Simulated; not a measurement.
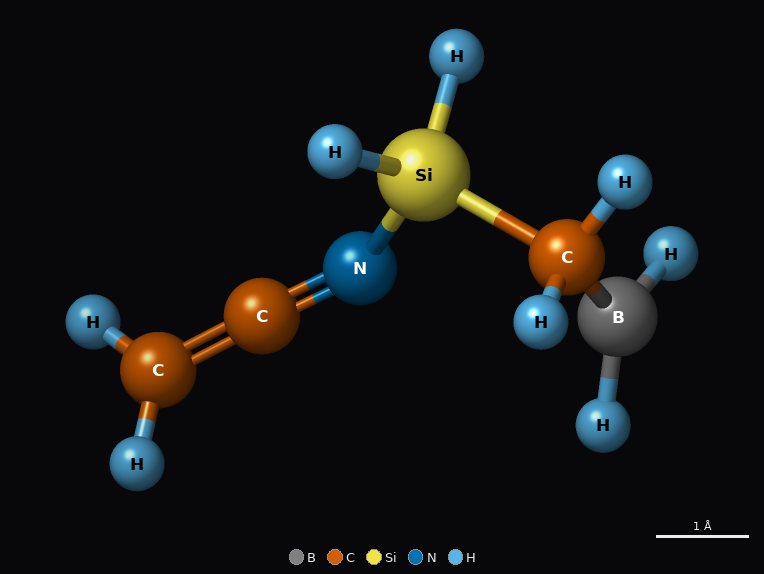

Source: calculation with the program.

A ball-and-stick model of a molecule. Double and triple bonds are drawn as two and three sticks.

What does the picture show?

It has 14 atoms: 3 carbon, 8 hydrogen, 1 boron, 1 nitrogen and 1 silicon (C₃H₈BNSi). SMILES: `BC[SiH2]N=C=C`. It has no ring. Among its groups: Si–H bond, Si–N bond, B–H bond. The point group is C1. Coordination: 1 B trigonal planar; 1 C tetrahedral; 1 Si tetrahedral; 1 N bent; 1 C linear; 1 C trigonal planar.

Cost: the run behind this (14 atoms in its input) took 57 s on 4 threads of Arm Neoverse V1. The host was shared, so the time is rough. The program was a development build.
